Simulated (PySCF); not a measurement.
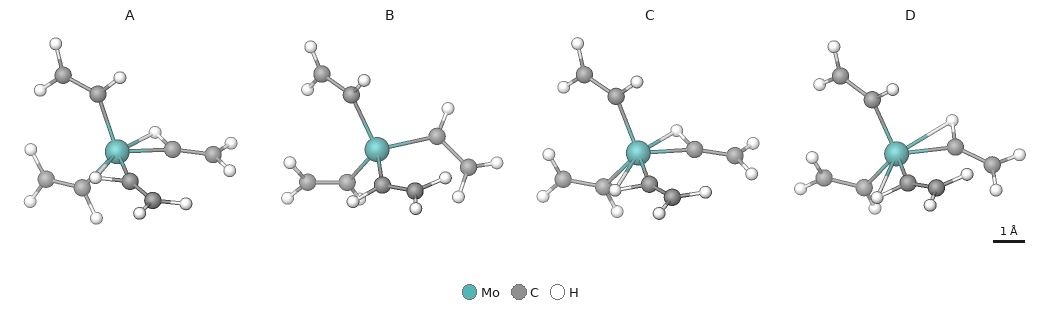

4 geometries from one relaxation of C₈H₁₂Mo, in shuffled order. A ball-and-stick model, seen from a free direction.

The start comes from GFN2-xTB. Its atoms were then displaced at random by about 0.03 Å.

The calculation used PySCF 2.14.0, density-fitted response routines, PBE0-D3(BJ)/def2-SVP geometry optimisation, gas phase. 

Order the frames from highest to lowest energy.

B, D, C, A. They are steps 0, 18, 22, 40, at +34.8 kcal/mol, +2.72 kcal/mol, +1.70 kcal/mol relative to the last. The energy falls by 34.8 kcal/mol in 40 geometry steps. The largest moves after the best rigid fit, 1.36 Å, are those of H atoms. Largest moves by element: H 1.36 Å, C 0.46 Å, Mo 0.07 Å. Near-neighbour distances that change, for instance: H–Mo 2.953 → 2.068 Å, H–Mo 2.732 → 2.094 Å, C–Mo 2.156 → 1.937 Å, C–C 1.438 → 1.335 Å. Among the angles between lasting bonds that change: Mo–C–H 128.6° → 79.7°, Mo–C–C 120.0° → 160.1°, Mo–C–H 116.7° → 81.0°. Among other motions, torsion angles change about C–Mo by about 40°, C–Mo by about 35°. Cost: 18 min on 1 thread of Arm Neoverse V2 (shared host).
